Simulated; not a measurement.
# KTaSe3 (built on the sites of a database entry of KTaO3): a soft mode frozen in, part 2 of 2

Which phase does KTaSe3 (built on the sites of a database entry of KTaO3) fall into along its unstable mode, and how much energy does it gain?

DFT LDA, scalar-relativistic, plane waves, PAW.

So far, highest frequency on the path or at a solved wavevector (cm⁻¹): step 2 (phonons on a q mesh) 304. Also lowest frequency on the path (cm⁻¹): step 2 -50.9.

The structure was built from a prototype and need not be the compound's stable phase.

### 5. Energy along the mode, all amplitudes (two of the runs are shown above)

An imaginary frequency means negative curvature, so the energy should fall and then rise again as anharmonic terms take over.

This step gave:

```yaml
depth_at_the_lowest_point_sampled: 17.77 meV/atom
largest_atomic_shift_at_that_point: 0.45 Å
```

Table of energy from the parent by largest atomic shift:

```
largest atomic shift (Å)  energy from the parent (meV/atom)
                   0.000                                  0
                   0.040                             -0.144
                   0.080                             -0.591
                   0.140                              -1.92
                   0.220                              -5.33
                   0.320                              -11.9
                   0.450                              -17.8
                   0.600                              -14.4
```

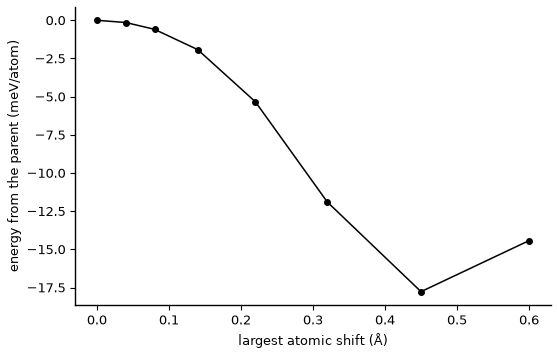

Energy from the parent, plotted against largest atomic shift.

Displacement at unit largest shift by atom:

```
atom  x (Å)  y (Å)  z (Å)  size
  K1   0.00   0.00   0.00  0.00
  K2   0.00   0.00   0.00  0.00
 Ta3   0.00   0.00   0.00  0.00
 Ta4   0.00   0.00   0.00  0.00
 Se5   0.00   0.00   0.00  0.00
 Se6   0.00   0.00   0.00  0.00
 Se7   0.00   0.00  -1.00  1.00
 Se8   0.00   0.00   1.00  1.00
 Se9   0.00  -1.00   0.00  1.00
Se10   0.00   1.00   0.00  1.00
```

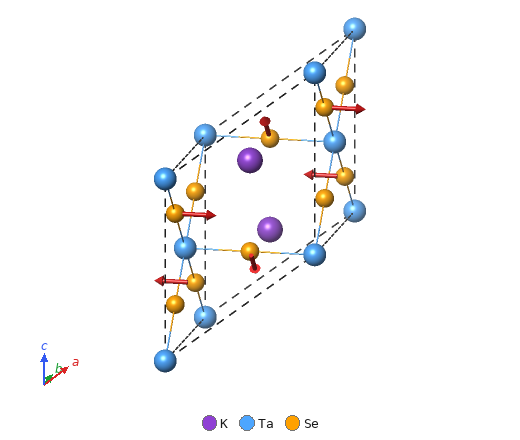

Displacement at unit largest shift as arrows, the longest 1 Å. Some periodic images of atoms are drawn too.

The lowest of the steps tried is at 0.45 Å, 17.8 meV/atom below the parent; the bottom of the well need not coincide with a step.

### 6. Relaxation from the frozen mode

Starting from the lowest point found, all atoms and the cell are let go, so that strain and other modes of the same symmetry can join in.

The input, input.yaml:

```yaml
crystal:
  lattice:
    - [4.9981413134, 4.9981413134, 0.0]
    - [4.9981413134, 0.0, 4.9981413134]
    - [4.9981413134, 0.0, -4.9981413134]
  atoms:
    - { symbol: K, position: [0.5, 0.25, 0.75] }
    - { symbol: K, position: [0.5, 0.75, 0.25] }
    - { symbol: Ta, position: [0.0, 0.0, 0.0] }
    - { symbol: Ta, position: [0.0, 0.5, 0.5] }
    - { symbol: Se, position: [0.0, 0.75, 0.75] }
    - { symbol: Se, position: [0.0, 0.25, 0.25] }
    - { symbol: Se, position: [0.5, 0.7049832656, 0.7950167344] }
    - { symbol: Se, position: [0.5, 0.2950167344, 0.2049832656] }
    - { symbol: Se, position: [-0.0900334688, 0.7950167344, 0.2950167344] }
    - { symbol: Se, position: [0.0900334688, 0.2049832656, 0.7049832656] }
kpoints:
  mp_grid: { grid: [6, 6, 6] }
hamiltonian:
  xc: lda
scf:
  occupations: { method: methfessel_paxton, width: 0.15 }
output:
  forces: true
  stress: true
  eigenvalues: true
relax:
  adjacent_minimum: "off"
  f_tol: 0.002
  max_steps: 120
  cell: { stress_tol: 0.03 }
```

On the command line:

```
$ dft run input.yaml --threads 8 --pin off --max-ram 14336MiB --backend cpu --events-out ev --progress --plain --runs-dir out
```

Numbers of over 12 decimals in the logs are rounded to 6 here.

The program printed:

```text
[...]
Crystal: 10 atoms, lattice volume = 249.721 Å³
Basis set: ecut = 420 eV, 4909 PW (Γ)
Bands: 84, of which v1, the nominal top of the filled ones, is band 70 counted from 1 (69 counted from 0)
Symmetry: 16 space group operations
[...]
k-points: 30 of 216
[...]
SCF iter   1: F=—  HF=-54665.267690 eV  |F-HF|=—  |Δ(HF+E_count)|=         —  Δρ=6.07e-3  dr2=1.22e-1  ethr=1.77e-3  ⟨swp⟩=6.2  Hψ=8956  notcnv=0  defer=3
[...]
SCF iter   7: F=-54665.250492 eV  HF=-54665.250492 eV  |F-HF|=1.27e-9  |Δ(HF+E_count)|=   5.40e-9  S|Δr|=    0.00e0  Δρ=9.09e-7  dr2=1.90e-9  ethr=2.68e-11  ⟨swp⟩=2.8  Hψ=7609  notcnv=0
SCF 1 converged in 7 iterations: F = -54665.250492 eV  dr2 = 1.90e-9
[...]
relax step   1: F+E_penalty+E_count = -54665.25049242 eV  Δ(F+E_penalty+E_count) = +0.000e0 eV  max|allowed force component| = 5.377e-2 eV/Å  Δτ_max = 0.0000 Å  P = -1.408 GPa  Ω = 249.721 Å³  (7 SCF iters, dr2 threshold 1.00e-7 eV, accepted)
Crystal: 10 atoms, lattice volume = 241.637 Å³
Basis set: ecut = 420 eV, 4733 PW (Γ)
[...]
SCF iter   6: F=-54665.339064 eV  HF=-54665.339065 eV  |F-HF|=6.52e-7  |Δ(HF+E_count)|=   2.38e-6  S|Δr|=    0.00e0  Δρ=1.05e-5  dr2=7.06e-7  ethr=7.14e-10  ⟨swp⟩=4.8  Hψ=11054  notcnv=0
SCF 2 converged in 6 iterations: F = -54665.339064 eV  dr2 = 7.06e-7
[...]
relax step   2: F+E_penalty+E_count = -54665.33906440 eV  Δ(F+E_penalty+E_count) = -8.857e-2 eV  max|allowed force component| = 1.804e-1 eV/Å  Δτ_max = 0.0527 Å  P = +0.706 GPa  Ω = 241.637 Å³  energy of the carried Pulay correction = +1.285e-3 eV  (6 SCF iters, dr2 threshold 1.00e-6 eV, accepted)
Crystal: 10 atoms, lattice volume = 239.072 Å³
Basis set: ecut = 420 eV, 4677 PW (Γ)
[...]
SCF iter   6: F=-54665.420417 eV  HF=-54665.420417 eV  |F-HF|=7.30e-7  |Δ(HF+E_count)|=   8.65e-7  S|Δr|=    0.00e0  Δρ=1.11e-5  dr2=7.84e-7  ethr=7.14e-10  ⟨swp⟩=6.0  Hψ=10608  notcnv=0
SCF 3 converged in 6 iterations: F = -54665.420417 eV  dr2 = 7.84e-7
relax step   3: F+E_penalty+E_count = -54665.42041654 eV  Δ(F+E_penalty+E_count) = -8.135e-2 eV  max|allowed force component| = 8.031e-2 eV/Å  Δτ_max = 0.1472 Å  P = +0.320 GPa  Ω = 239.072 Å³  energy of the carried Pulay correction = +1.702e-3 eV  (6 SCF iters, dr2 threshold 1.00e-6 eV, accepted)
[...]
relax step   4: F+E_penalty+E_count = -54665.44421940 eV  Δ(F+E_penalty+E_count) = -2.380e-2 eV  max|allowed force component| = 6.689e-2 eV/Å  Δτ_max = 0.1465 Å  P = -0.268 GPa  Ω = 236.346 Å³  energy of the carried Pulay correction = +2.150e-3 eV  (7 SCF iters, dr2 threshold 1.00e-6 eV, accepted)
[...]
relax step   5: F+E_penalty+E_count = -54665.44618456 eV  Δ(F+E_penalty+E_count) = -1.965e-3 eV  max|allowed force component| = 2.202e-5 eV/Å  Δτ_max = 0.0023 Å  P = +0.168 GPa  Ω = 235.053 Å³  energy of the carried Pulay correction = +2.364e-3 eV  (6 SCF iters, dr2 threshold 6.26e-7 eV, accepted)
[...]
relax step   6: F+E_penalty+E_count = -54665.44678661 eV  Δ(F+E_penalty+E_count) = -6.020e-4 eV  max|allowed force component| = 1.653e-2 eV/Å  Δτ_max = 0.0298 Å  P = -0.015 GPa  Ω = 236.472 Å³  energy of the carried Pulay correction = +2.129e-3 eV  (8 SCF iters, dr2 threshold 1.77e-7 eV, accepted)
[...]
relax step   7: F+E_penalty+E_count = -54665.44725212 eV  Δ(F+E_penalty+E_count) = -4.655e-4 eV  max|allowed force component| = 1.002e-3 eV/Å  Δτ_max = 0.0124 Å  P = +0.001 GPa  Ω = 236.045 Å³  energy of the carried Pulay correction = +2.199e-3 eV  (7 SCF iters, dr2 threshold 1.71e-8 eV, accepted)
[...]
SCF iter   6: F=-54665.445584 eV  HF=-54665.445584 eV  |F-HF|=7.28e-12  |Δ(HF+E_count)|=  5.82e-11  S|Δr|=    0.00e0  Δρ=9.08e-8  dr2=2.79e-11  ethr=1.00e-12  ⟨swp⟩=3.9  Hψ=11539  notcnv=0
SCF 8 converged in 6 iterations: F = -54665.445584 eV  dr2 = 2.79e-11
relax step   8: F+E_penalty+E_count = -54665.44558420 eV  Δ(F+E_penalty+E_count) = +1.668e-3 eV  max|allowed force component| = 9.442e-4 eV/Å  Δτ_max = 0.0000 Å  P = -0.003 GPa  Ω = 236.045 Å³  stress off target by 8.40e-3 GPa  SCF on the basis re-selected at this cell (its energy is not comparable with the rows above)  (6 SCF iters)
basis re-selected at this cell: Δ(F+E_penalty+E_count) = +1.668e-3 eV, ΔP = -0.004 GPa vs the last step (what re-selecting the basis moved, of the pressure what is left beyond the Pulay correction that the steps carried, after the strain that the cell walked since its last selection, with what the two solves' SCF thresholds leave and, on support functions, any second-order correction that the steps lacked; it is no m [...]
SCF converged after 6 iterations
[...]
Free energy (F): -54665.445584 eV
[...]
Internal energy: -54665.453786 eV  (E = F + TS)
E sigma→0 (E₀):  -54665.447635 eV
Entropy (-TS):   0.008202 eV (0.820 meV/atom)
Fermi energy:    8.987286 eV
[...]
--- Forces (eV/Å), atoms counted from 1 ---
  atom   1  K     -0.00000000    -0.00000000     0.00000000
  atom   2  K     -0.00000000     0.00000000     0.00000000
  atom   3  Ta    -0.00000000     0.00000000    -0.00000000
  atom   4  Ta    -0.00000000     0.00000000    -0.00000000
  atom   5  Se     0.00000000     0.00000000    -0.00000000
  atom   6  Se     0.00000000    -0.00000000     0.00000000
  atom   7  Se     0.00000000     0.00000000    -0.00094424
  atom   8  Se     0.00000000     0.00000000     0.00094424
  atom   9  Se     0.00000000    -0.00094424     0.00000000
  atom  10  Se     0.00000000     0.00094424     0.00000000
  max |Σ_I F_I| component: 8.67e-19 eV/Å
--- Stress (GPa, compression-positive) ---
        0.006813      -0.000000       0.000000
       -0.000000      -0.008401       0.000000
        0.000000       0.000000      -0.008401
  P = ⅓ Tr σ = -0.0033 GPa (-0.033 kbar)
--- Band table (eV; the first three rows and the last of 30) ---
  k-point 0: bands = [... 66 lower, 8.1484, 8.5641, 8.8097, 9.1775, 9.1775, 9.5144, 9.5144, 9.9009, ... 10 higher]
  k-point 1: bands = [... 66 lower, 8.3383, 8.5695, 8.7119, 8.7517, 9.4435, 9.4618, 9.6031, 10.4121, ... 10 higher]
  k-point 2: bands = [... 66 lower, 8.2422, 8.2791, 8.6201, 8.6717, 9.6780, 9.7299, 10.1314, 10.7467, ... 10 higher]
  k-point 29: bands = [... 66 lower, 7.3582, 7.4595, 8.8262, 9.1129, 9.1129, 9.8216, 10.7542, 10.7542, ... 10 higher]
--- Relaxed structure (7 steps of the walk, 7 accepted, 1 SCFs on fresh bases) ---
  F+E_penalty+E_count = -54665.44558420 eV   max|allowed force component| = 9.442e-4 eV/Å   (the final SCF, on the basis selected at the relaxed cell)
  cell:  # Å, volume = 236.0454 Å³
    - [5.171095, 4.777400, 0]
    - [5.171095, 0, 4.777400]
    - [5.171095, 0, -4.777400]
  atoms:
    - { symbol: K, position: [0.500000, 0.25, 0.75] }
    - { symbol: K, position: [0.500000, 0.75, 0.25] }
    - { symbol: Ta, position: [-2.0824422926891086e-19, 3.817810869930031e-19, -1.735368577240923e-19] }
    - { symbol: Ta, position: [-2.0824422926891071e-19, 0.5, 0.5] }
    - { symbol: Se, position: [-2.0824422926891071e-19, 0.75, 0.75] }
    - { symbol: Se, position: [-2.082442292689103e-19, 0.25, 0.25] }
    - { symbol: Se, position: [0.500000, 0.671846, 0.828154] }
    - { symbol: Se, position: [0.500000, 0.328154, 0.171846] }
    - { symbol: Se, position: [-0.156308, 0.828154, 0.328154] }
    - { symbol: Se, position: [0.156308, 0.171846, 0.671846] }
```

The job ended after 16 s (8 threads of AMD EPYC 9R45 (Zen 5), shared host; peak memory 1.5 GiB; 2 min of CPU time).

Relaxation path:

```
step  energy less that of the first step (eV)  largest force component (eV/Å)  pressure (GPa)  volume (Å³)
   1                                   0.0000                          0.0538           -1.41       249.72
   2                                  -0.0886                          0.1804            0.71       241.64
   3                                  -0.1699                          0.0803            0.32       239.07
   4                                  -0.1937                          0.0669           -0.27       236.35
   5                                  -0.1957                          0.0000            0.17       235.05
   6                                  -0.1963                          0.0165           -0.01       236.47
   7                                  -0.1968                          0.0010            0.00       236.05
  8*                                  -0.1951                          0.0009            0.00       236.05
```

Relaxation steps marked * repeat the geometry before them on a plane-wave basis chosen anew for their cell, so energy and pressure can jump there.

Forces are held to the 16 operations that the run works with; a distortion that breaks them can't arise in this run.

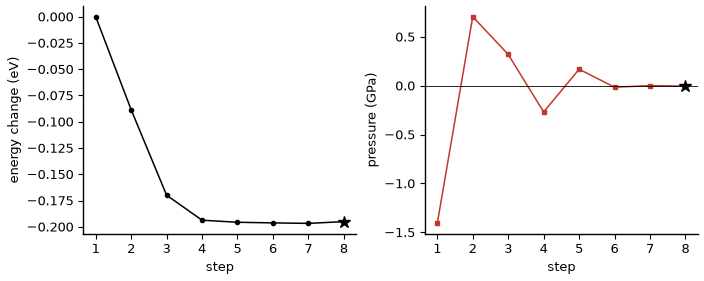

Energy and pressure along the relaxation. Stars mark steps on a basis chosen anew.

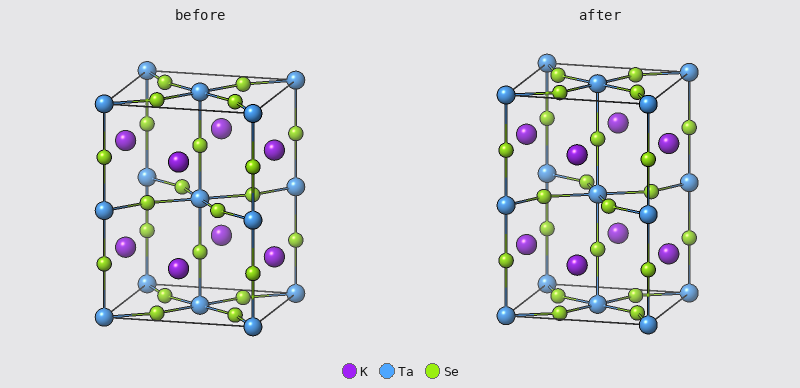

Before and after, at one scale.

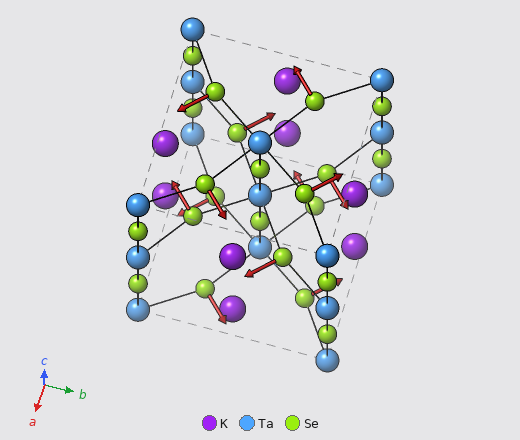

Displacements in the relaxation, exaggerated, measured against the changing cell; the longest in the cell stands for 0.32 Å. Some periodic images of atoms are drawn too.

```
conventional cell, symmetrised  before   after  change
                         a (Å)   7.068   6.756  -4.4 %
                         b (Å)   7.068   6.756  -4.4 %
                         c (Å)   9.996  10.342  +3.5 %
              volume (Å³/atom)   24.97   23.60  -5.5 %
```

The atoms that moved most (Å, as changes of fractional coordinates times the final cell):

```
atom     dx      dy      dz  length
Se10  0.000   0.317   0.000   0.317
 Se9  0.000  -0.317   0.000   0.317
 Se8  0.000   0.000   0.317   0.317
 Se7  0.000   0.000  -0.317   0.317
```

The relaxed structure:

```xyz
10
Lattice="5.1711 4.7774 0.0000 5.1711 0.0000 4.7774 5.1711 0.0000 -4.7774" Properties=species:S:1:pos:R:3 pbc="T T T"
K     7.7566    2.3887   -2.3887
K     7.7566    2.3887    2.3887
Ta    0.0000    0.0000    0.0000
Ta    5.1711    0.0000    0.0000
Se    7.7566    0.0000    0.0000
Se    2.5855    0.0000    0.0000
Se   10.3422    2.3887   -0.7467
Se    5.1711    2.3887    0.7467
Se    5.1711   -0.7467    2.3887
Se    5.1711    0.7467   -2.3887
```

Numbers from this step:

| Quantity | Value |
| --- | --- |
| pressure | -0.003330 GPa |
| volume per atom | 23.60 Å³ |

The distorted start has space group I4/mcm; the relaxation ends in I4/mcm.

### 7. What came out

```yaml
unstable_mode_of_the_parent: q = (-0.5, -0.5, -0.5), 51i cm⁻¹
depth_at_the_lowest_point_sampled: 17.8 meV/atom
largest_atomic_shift_at_that_point: 0.45 Å
space_group_reached_within_0p01_a: I4/mcm
energy_gained_over_the_parent_first_relaxation_on_the_mesh_of_the_frozen_mode: 37.6 meV/atom
volume_per_atom_phase_reached: 23.6 Å³
```

What this shows: Along this mode the structure falls into I4/mcm, 37.6 meV/atom below the parent. At the parent's cell the well is 17.77 meV/atom deep on the steps tried, with its lowest point at a shift of 0.45 Å. Relaxing atoms and cell changes the gain by +19.86 meV/atom against the lowest step (energies at zero smearing). The modes of the phase reached were not computed on this path. Of the 4 patterns followed to their end from this parent, this one reaches the lowest energy. Each path keeps the symmetry of its pattern, so a lower phase may lie along a pattern not tried. With no gap, or one that is small against the smearing, the frequencies hang on the k mesh and the smearing, most of all near Kohn anomalies. Spin-orbit coupling is left out, which can matter for the heavy elements here. The starting cell was built on a prototype and not taken from a measurement, so the phase need not exist.

[Logs are printed without paths, hosts, clocks, repeated set-up lines and the standing remarks that a program may print on its own settings, such as how far it seeks lower states.]

[Hosts, paths, dates, database ids (printed as entryN), source tags and the programs' standing remarks are cut or masked in the printed files.]
